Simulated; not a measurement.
# Amorphous germanium: distribution of bond angles

Amorphous germanium at 5.23 g/cm³. 61 atoms were melted at 3500 K with Tersoff's potential (1989) and cooled to 300 K at 6 K/ps, then annealed at 1300 K for 20 ps; the structure is a snapshot at 300 K. The density is an input, not a result.

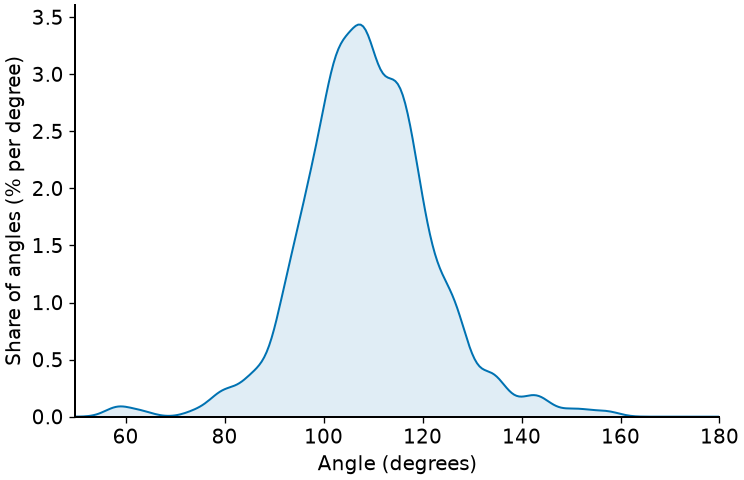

The Ge–Ge–Ge angles average 108.8° with a standard deviation of 13.1°; 93 % of the atoms have four neighbours and 7 % five. The curve is smoothed by 2.5°.

Unless a measurement is named, the values are calculated.

Cost of the run (SCF, PBE, Ge, 61 atoms, k-mesh 1×1×1, cutoff 420 eV): 31 s of wall time on 4 threads of Arm Neoverse V2, shared host.
